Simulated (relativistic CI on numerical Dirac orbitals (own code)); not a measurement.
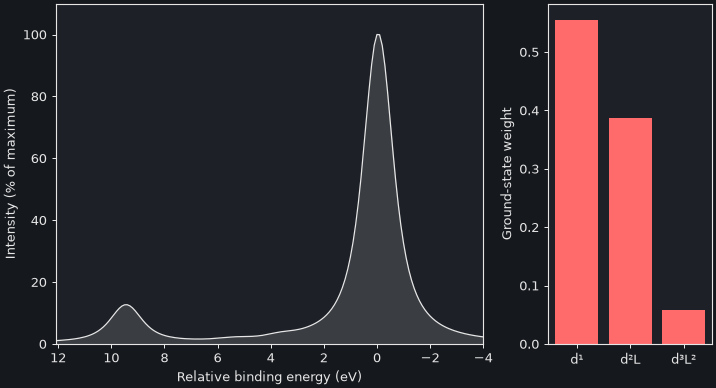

1s photoemission of nominal Ti³⁺ (d¹) with Δ = 4.7, U_dd = 4.1, U_pd = 5.1, 10Dq = 2 (ligand 1.4), V(eg) = 2.4, V(t2g) = −1.14 eV, final-state hopping scaled by 1. Charge-transfer multiplet model of a cubic metal–ligand cluster, up to 2 ligand holes (L), atomic integrals computed for Dirac–Coulomb–Breit ions and scaled by 0.8, 300 K, Voigt broadening (Lorentzian 1.1 eV, Gaussian 0.6 eV). Energies are counted from the highest peak in the lower part of the range.

Q: What does the figure show?

A: The main maxima lie at 0.0 eV (100) and 9.4 eV (13), heights in % of the largest. The ground state is 56 % d¹, 39 % d²L and 6 % d³L², with 1.50 d electrons and S = 0.50.
